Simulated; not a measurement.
# Electrostatic potential of six layers of 1T-PtTe₂

Six layers of 1T-PtTe₂ between vacuum on both sides (PBE-D3(BJ), 12 × 12 k-points in the plane). The curve is the electrostatic potential energy of an electron, averaged over planes parallel to the surface; zero is the Fermi level.

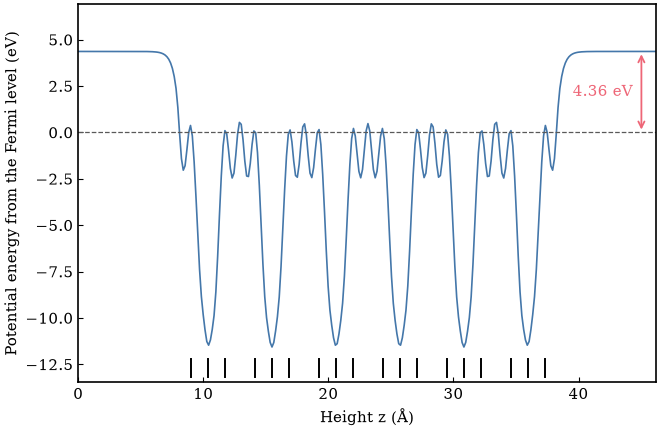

Away from the layers the potential is flat, and its height above the Fermi level is the work function: 4.36 eV on both faces. The ticks at the foot mark the 18 atomic layers, 28.3 Å from the first to the last. Near the atoms the curve depends on how their cores are smoothed; only its flat parts count here. Whether such a sheet can be made isn't tested here.

Values given without a source come from calculations.

Measured cost: 5.2 min on 4 threads of Arm Neoverse V1, shared host (SCF, bands and DOS, PBE-D3(BJ), Te2Pt, 18 atoms, k-mesh 12×12×1, cutoff 420 eV).
